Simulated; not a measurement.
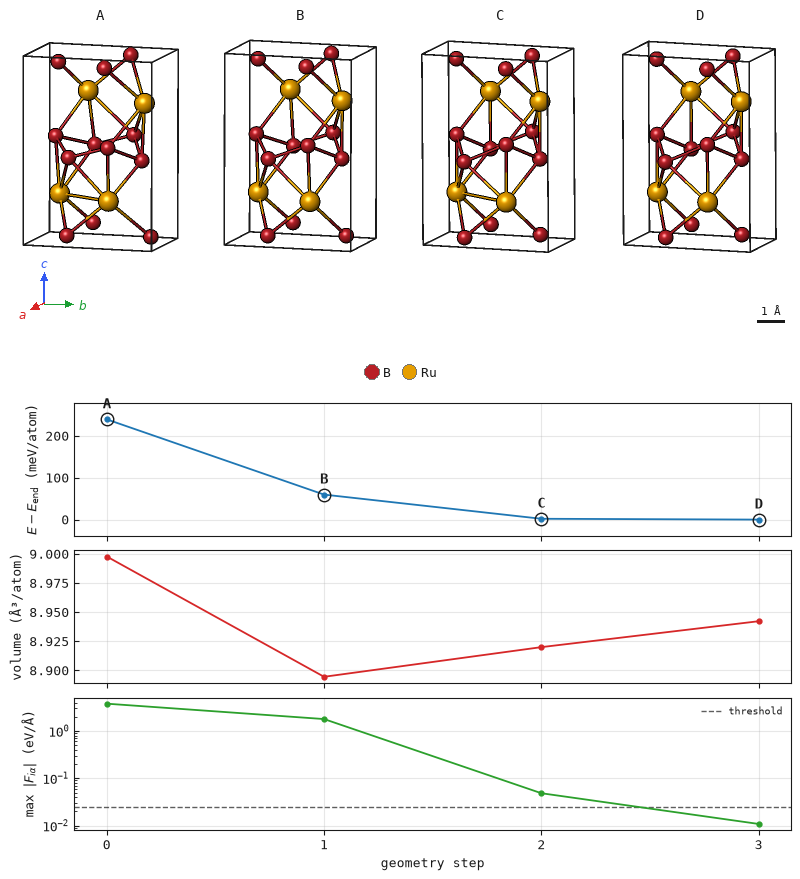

Frames of a relaxation of solid B2Ru (a generated structure, set up in P1) (coarse preliminary run), marked on the history of the run. A ball-and-stick model of the cell of the calculation, seen slightly off an axis.

Method: DFT PBE, scalar-relativistic, plane waves, PAW.

Input file:
```yaml
crystal:
  lattice:
    - [2.9203451774, -0.0184069699, -0.0049414782]
    - [-0.0318818071, 5.1160488318, 0.0304644067]
    - [-0.0123068058, 0.0438046847, 7.227438931]
  atoms:
    - { symbol: B, position: [0.0038826373, 0.3532291514, 0.4751596114] }
    - { symbol: B, position: [0.5057432117, 0.8220713139, 0.4399984452] }
    - { symbol: B, position: [0.4809347413, 0.1667767973, 0.9396793126] }
    - { symbol: B, position: [-0.0010402007, 0.6315096589, 0.9572122429] }
    - { symbol: B, position: [0.491616021, 0.147528992, 0.5485285733] }
    - { symbol: B, position: [0.0101789763, 0.6592585246, 0.536677324] }
    - { symbol: B, position: [0.0110681687, 0.3415807137, 0.0626631698] }
    - { symbol: B, position: [0.4221202019, 0.8760790505, 0.0329022197] }
    - { symbol: Ru, position: [0.0686456958, 0.3143195119, 0.7636459366] }
    - { symbol: Ru, position: [0.5320374718, 0.847828651, 0.7462504923] }
    - { symbol: Ru, position: [0.5354965266, 0.188775323, 0.2479333069] }
    - { symbol: Ru, position: [-0.0606834515, 0.6510423118, 0.2493493654] }
basis:
  ecutwfc: 420
kpoints:
  mp_grid: { grid: [8, 4, 4] }
hamiltonian:
  xc: pbe
scf:
  occupations: { method: gaussian, width: 0.2 }
  lower_state_search: "off"
output:
  forces: true
  stress: true
  eigenvalues: true
relax:
  adjacent_minimum: "off"
  f_tol: 0.025
  max_steps: 60
  cell: { stress_tol: 0.25 }
```

Command:
```bash
dft run input.yaml --threads 1 --pin off --max-ram 2560MiB --backend cpu --events-out ev --progress --plain --runs-dir out
```

Describe the path.

The run was cut off at its time limit before the relaxation converged, so the last structure is only a point on the way. The atom that moves furthest relative to the cell is B8 (0.34 Å roughly along [3 −2 1]). Largest moves by element: B 0.34 Å, Ru 0.24 Å. Cell: a 2.920 → 2.917 Å (−0.1 %), b 5.116 → 5.053 Å (−1.2 %), c 7.228 → 7.281 Å (+0.7 %), α 89.3° → 90.0°, β 90.2° → 90.0°, γ 90.7° → 90.0°. Volume −0.6 %. Near-neighbour distances that change, for instance: B4–B8 2.186 → 1.844 Å, Ru11–Ru12 3.237 → 2.917 Å, B3–Ru9 1.905 → 2.218 Å, Ru11–Ru12 (another image) 2.630 → 2.917 Å. Bond angles that change, for instance: B8–B4–Ru10 105.5° → 127.8°, B4–B8–Ru12 106.5° → 127.8°, B3–B8–B4 124.1° → 104.5°. The space group (tolerance 0.01 Å) goes from P1 (No. 1) to P6_3/mmc (No. 194). After 3 geometry steps the energy has fallen by 240 meV per atom. Largest force component: 3.8 eV/Å at the start, 0.011 eV/Å at the end. The pressure goes from 9.74 to 0.18 GPa. Cost: 5.2 min on 1 thread of Intel(R) Xeon(R) Processor @ 2.50GHz (Skylake/Cascade Lake) (shared host), peak memory 0.58 GiB. From step 0 to 1: Ru12 moves most (0.19 Å), volume −1.1 %, energy −180 meV per atom. From step 1 to 2: B8 moves most (0.19 Å), volume +0.3 %, energy −57.8 meV per atom. From step 2 to 3: volume +0.2 %, energy −2.0 meV per atom.
